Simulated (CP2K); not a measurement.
# UPBE0/TZV2P-MOLOPT-PBE0-GTH (core potential) run of GeH3O (SMILES [O][GeH3])

Aim: the vertical ionisation energy of GeH3O at UPBE0/TZV2P-MOLOPT-PBE0-GTH (core potential), from 2 runs. 

Program for the calculation: CP2K 2026.2.

3 further runs of the same task are left out: 2 that didn't finish, 1 set aside as unsound or not needed.

### 1 The structure to begin with

GeH3O: 5 atoms, total charge 0, spin state doublet. As SMILES, `[O][GeH3]`. Geometry: relaxed at PBE0-D4/def2-TZVP.

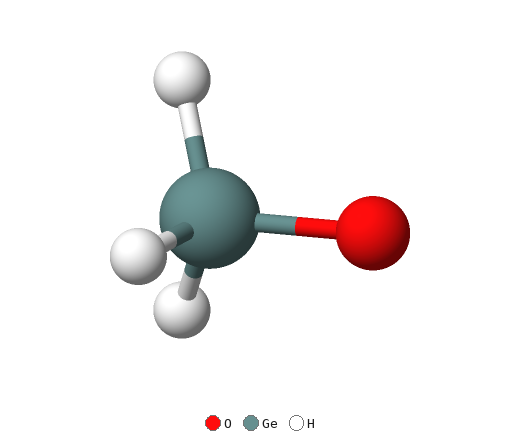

Viewed from a chosen angle; oxygen red, germanium teal, hydrogen white.

### 2 A single-point energy at UPBE0/TZV2P-MOLOPT-PBE0-GTH (core potential)

mol.inp reads:

```
&GLOBAL
  PROJECT mol
  RUN_TYPE ENERGY
  PRINT_LEVEL MEDIUM
&END

&FORCE_EVAL
  METHOD QUICKSTEP
  &DFT
    BASIS_SET_FILE_NAME BASIS_MOLOPT_UZH
    BASIS_SET_FILE_NAME BASIS_ADMM_UZH
    POTENTIAL_FILE_NAME POTENTIAL_UZH
    CHARGE 0
    MULTIPLICITY 2
    UKS T
    &QS
      METHOD GPW
      EPS_DEFAULT 1.0E-10
    &END
    &MGRID
      CUTOFF 400
      REL_CUTOFF 50
      NGRIDS 4
    &END
    &POISSON
      PERIODIC NONE
      POISSON_SOLVER MULTIPOLE
    &END
    ! SCF settings
    &SCF
      SCF_GUESS ATOMIC
      EPS_SCF 1.0E-06
      MAX_SCF 40
      &OT ON
        MINIMIZER CG
        PRECONDITIONER FULL_SINGLE_INVERSE
        LINESEARCH 3PNT
      &END
      &OUTER_SCF
        EPS_SCF 1.0E-06
        MAX_SCF 10
      &END
    &END
    &XC
      &XC_FUNCTIONAL
        &PBE
          SCALE_X 0.75
          SCALE_C 1.0
        &END
      &END
      ! exact exchange
      &HF
        FRACTION 0.25
        &SCREENING
          EPS_SCHWARZ 1.0E-09
          SCREEN_ON_INITIAL_P F
        &END
        &INTERACTION_POTENTIAL
          POTENTIAL_TYPE COULOMB
        &END
        &MEMORY
          MAX_MEMORY 1050
        &END
      &END
    &END
    &AUXILIARY_DENSITY_MATRIX_METHOD
      ADMM_TYPE ADMMS
      EXCH_CORRECTION_FUNC PBEX
    &END
    &PRINT
      &MOMENTS
        PERIODIC F
        REFERENCE COM
        MAX_MOMENT 1
      &END
      &MO_CUBES
        NLUMO 3
        NHOMO -1
        WRITE_CUBE F
      &END
      &HIRSHFELD OFF
      &END
    &END
  &END
  &SUBSYS
    ! vacuum box
    &CELL
      ABC [angstrom] 9.5 9.5 9.4
      PERIODIC NONE
    &END
    &COORD
      UNIT bohr
      O     -2.7285756     0.7910394     1.4688841
      Ge     0.1366272    -0.1063916    -0.1075254
      H     -0.3065136    -0.1723430    -2.9757517
      H      1.0355699    -2.6798206     0.8910059
      H      1.9571893     2.0284320     0.6451525
    &END
    &TOPOLOGY
      &CENTER_COORDINATES
      &END
    &END
    &KIND O
      BASIS_SET ORB TZV2P-MOLOPT-PBE0-GTH-q6
      BASIS_SET AUX_FIT admm-tzp-q6
      POTENTIAL GTH-PBE0-q6
    &END
    &KIND Ge
      BASIS_SET ORB TZV2P-MOLOPT-PBE0-GTH-q4
      BASIS_SET AUX_FIT admm-tzp-q4
      POTENTIAL GTH-PBE0-q4
    &END
    &KIND H
      BASIS_SET ORB TZV2P-MOLOPT-PBE0-GTH-q1
      BASIS_SET AUX_FIT admm-tzp-q1
      POTENTIAL GTH-PBE0-q1
    &END
  &END
&END
```

The run is started by

```bash
OMP_NUM_THREADS=1 cp2k.psmp mol.inp > mol.out
```

Log:

```text
CP2K| version string:                                       CP2K version 2026.2
[...]
 GLOBAL| Method name                                                        CP2K
[...]
 GLOBAL| Run type                                                         ENERGY
[...]
 DFT| Spin unrestricted (spin-polarized) Kohn-Sham calculation               UKS
 DFT| Multiplicity                                                             2
[...]
 DFT| Charge                                                                   0
[...]
 FUNCTIONAL| PBE:
 QS| Method:                                                                 GPW
[...]
 QS| Density cutoff [a.u.]:                                                200.0
[...]
 QS| Relative density cutoff [a.u.]:                                        25.0
[...]
                             - Atoms:                                          5
[...]
                             - Spherical basis functions:                    100
[...]
 Number of electrons:                                                          7
[...]
     1 OT CG       0.64E-01    4.8     0.06234521       -20.8187324208 -2.08E+01
[...]
    26 OT CG       0.28E+00    4.3     0.00000057       -21.5996156558 -3.96E-10
  *** SCF run converged in    26 steps ***
[...]
  Overlap energy of the core charge distribution:               0.00000144602850
  Self energy of the core charge distribution:                -53.85745023106631
  Core Hamiltonian energy:                                     14.98094081937821
  Hartree energy:                                              22.88812887838256
  Exchange-correlation energy:                                 -4.32142684049356
  Hartree-Fock Exchange energy:                                -1.28980972801234
  Total energy:                                               -21.59961565578294
[...]
                     Mulliken Population Analysis
 #  Atom  Element  Kind  Atomic population (alpha,beta) Net charge  Spin moment
       1     O        1         3.715168     2.754298    -0.469466     0.960871
       2     Ge       2         1.729987     1.764786     0.505227    -0.034798
       3     H        3         0.510921     0.504972    -0.015892     0.005949
       4     H        3         0.513584     0.502232    -0.015816     0.011352
       5     H        3         0.530340     0.473713    -0.004053     0.056626
 # Total charge and spin        7.000000     6.000000    -0.000000     1.000000
[...]
  Dipole moment [Debye]
    X=  0.1848293E+01 Y= -0.5923255E+00 Z= -0.1012354E+01  Total=      2.1890400
[...]
 HOMO - LUMO gap [eV] :    4.305639
 ENERGY| Total FORCE_EVAL ( QS ) energy [hartree]            -21.599615655782941
[...]
```

Run time: 12 min. Hardware: 1 thread of Arm Neoverse V2, shared host; peak memory 1.1 GiB.

### 3 The singlet cation at the same level

run.inp reads:

```
&GLOBAL
  PROJECT_NAME run
  RUN_TYPE ENERGY
  PRINT_LEVEL MEDIUM
&END GLOBAL
&FORCE_EVAL
  METHOD QUICKSTEP
  &DFT
    BASIS_SET_FILE_NAME BASIS_MOLOPT_UZH
    BASIS_SET_FILE_NAME BASIS_ADMM_UZH
    POTENTIAL_FILE_NAME POTENTIAL_UZH
    CHARGE 1
    &QS
      METHOD GPW
      EPS_DEFAULT 1.0E-10
    &END QS
    &MGRID
      CUTOFF 400
      REL_CUTOFF 50
      NGRIDS 4
    &END MGRID
    &POISSON
      PERIODIC NONE
      POISSON_SOLVER MULTIPOLE
    &END POISSON
    &SCF
      SCF_GUESS ATOMIC
      EPS_SCF 1.0E-06
      MAX_SCF 40
      &OT
        MINIMIZER CG
        PRECONDITIONER FULL_SINGLE_INVERSE
        LINESEARCH 3PNT
      &END OT
      &OUTER_SCF
        EPS_SCF 1.0E-06
        MAX_SCF 10
      &END OUTER_SCF
    &END SCF
    &XC
      &XC_FUNCTIONAL
        &PBE
          SCALE_X 0.75
          SCALE_C 1.0
        &END PBE
      &END XC_FUNCTIONAL
      &HF
        FRACTION 0.25
        &SCREENING
          EPS_SCHWARZ 1.0E-09
        &END SCREENING
        &MEMORY
          MAX_MEMORY 1050
        &END MEMORY
      &END HF
    &END XC
    &AUXILIARY_DENSITY_MATRIX_METHOD
      ADMM_TYPE ADMMS
      EXCH_CORRECTION_FUNC PBEX
    &END AUXILIARY_DENSITY_MATRIX_METHOD
    &PRINT
      &MOMENTS
        PERIODIC F
        REFERENCE COM
        MAX_MOMENT 1
      &END MOMENTS
      &MO_CUBES
        NLUMO 5
        NHOMO -1
        WRITE_CUBE F
      &END MO_CUBES
      &HIRSHFELD OFF
      &END HIRSHFELD
    &END PRINT
  &END DFT
  &SUBSYS
    &CELL
      ABC 9.5 9.5 9.4
      PERIODIC NONE
    &END CELL
    &COORD
      O      3.510200     5.340950     5.876000
      Ge     5.026400     4.866050     5.041800
      H      4.791900     4.831150     3.524000
      H      5.502100     3.504250     5.570200
      H      5.989800     5.995750     5.440100
    &END COORD
    &KIND O
      BASIS_SET ORB TZV2P-MOLOPT-PBE0-GTH-q6
      BASIS_SET AUX_FIT admm-tzp-q6
      POTENTIAL GTH-PBE0-q6
    &END KIND
    &KIND Ge
      BASIS_SET ORB TZV2P-MOLOPT-PBE0-GTH-q4
      BASIS_SET AUX_FIT admm-tzp-q4
      POTENTIAL GTH-PBE0-q4
    &END KIND
    &KIND H
      BASIS_SET ORB TZV2P-MOLOPT-PBE0-GTH-q1
      BASIS_SET AUX_FIT admm-tzp-q1
      POTENTIAL GTH-PBE0-q1
    &END KIND
  &END SUBSYS
&END FORCE_EVAL
```

The run is started by

```bash
OMP_NUM_THREADS=1 cp2k.psmp -i run.inp > run.out 2>&1
```

Log:

```text
CP2K| version string:                                       CP2K version 2026.2
[...]
 GLOBAL| Method name                                                        CP2K
[...]
 GLOBAL| Run type                                                         ENERGY
[...]
 DFT| Spin restricted Kohn-Sham (RKS) calculation                            RKS
 DFT| Multiplicity                                                             1
[...]
 DFT| Charge                                                                   1
[...]
 FUNCTIONAL| PBE:
 QS| Method:                                                                 GPW
[...]
 QS| Density cutoff [a.u.]:                                                200.0
[...]
 QS| Relative density cutoff [a.u.]:                                        25.0
[...]
                             - Atoms:                                          5
[...]
                             - Spherical basis functions:                    100
[...]
 Number of electrons:                                                         12
[...]
     1 OT CG       0.64E-01    2.2     0.11030830       -20.4252016316 -2.04E+01
[...]
    26 OT CG       0.53E-01    1.6     0.00000069       -21.1291680942 -4.18E-11
  *** SCF run converged in    26 steps ***
[...]
  Overlap energy of the core charge distribution:               0.00000144602800
  Self energy of the core charge distribution:                -53.85745023106631
  Core Hamiltonian energy:                                     14.49828544679986
  Hartree energy:                                              23.42585268945534
  Exchange-correlation energy:                                 -4.01873558687287
  Hartree-Fock Exchange energy:                                -1.17712185853427
  Total energy:                                               -21.12916809419024
[...]
                     Mulliken Population Analysis
 #  Atom  Element  Kind  Atomic population                           Net charge
       1     O        1          6.093905                             -0.093905
       2     Ge       2          3.283700                              0.716300
       3     H        3          0.907959                              0.092041
       4     H        3          0.905878                              0.094122
       5     H        3          0.808558                              0.191442
 # Total charge                             12.000000                  1.000000
[...]
  Dipole moment [Debye]
    X=  0.1965698E+01 Y=  0.1321765E+00 Z= -0.5743627E+00  Total=      2.0521529
[...]
 HOMO - LUMO gap [eV] :    1.551062
 ENERGY| Total FORCE_EVAL ( QS ) energy [hartree]            -21.129168094190241
[...]
```

It took 4 min on 1 thread of Arm Neoverse V2, shared host; peak memory 0.85 GiB.

### 4 Outcome

Level: UPBE0/TZV2P-MOLOPT-PBE0-GTH (core potential).

| quantity | value |
| --- | --- |
| doublet GeH3O: total energy | -21.59962 Eh |
| doublet GeH3O: dipole moment | 2.19 D |
| doublet GeH3O: HOMO energy (highest over α and β) | -8.28 eV |
| doublet GeH3O: LUMO energy (lowest over α and β) | -3.97 eV |
| doublet GeH3O: ⟨S²⟩ | 0.754 |
| singlet cation: total energy | -21.12917 Eh |
| singlet cation: HOMO energy | -16.28 eV |
| singlet cation: LUMO energy | -14.73 eV |
| singlet cation: HOMO–LUMO gap | 1.55 eV |
| vertical ionisation energy (to the singlet cation) | 12.802 eV |

The vertical ionisation energy comes to 12.80 eV (295 kcal/mol). Only the singlet of the ionised species was computed; a triplet could lie lower.
